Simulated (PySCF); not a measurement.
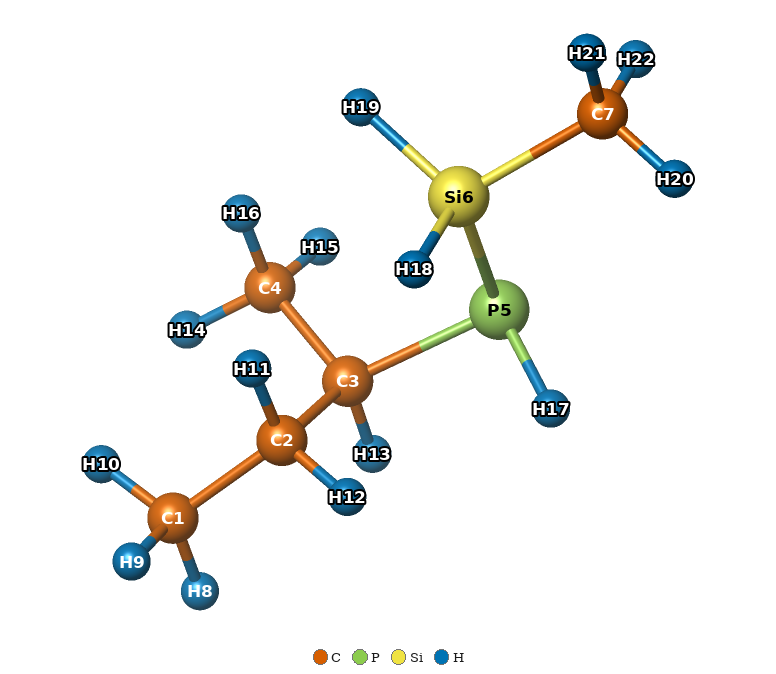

The geometry was computed by an optimisation with PBE0-D3(BJ)/def2-SVP. No frequency run is at hand to confirm it as a minimum. Properties computed with delta-SCF UKS SCAN, pcX-2 on the ionised atom, pcseg-1 elsewhere, spin-free X2C (PySCF 2.14.0).

Give the core-electron binding energies (to vacuum; p and d levels without spin–orbit splitting) of C1 1s, C2 1s, C3 1s, C4 1s, P5 1s, P5 2p, Si6 1s, Si6 2p, C7 1s.

```csv
atom,level,binding energy (eV)
C1,1s,290.5
C2,1s,290.4
C3,1s,290.4
C4,1s,290.4
P5,1s,2149.0
P5,2p,135.8
Si6,1s,1845.9
Si6,2p,106.4
C7,1s,290.1
```

The PySCF run behind this (22 atoms in its input) needed 2.1 min on one thread of Arm Neoverse V2, with a peak memory of 0.65 GiB. The host was shared with other jobs.
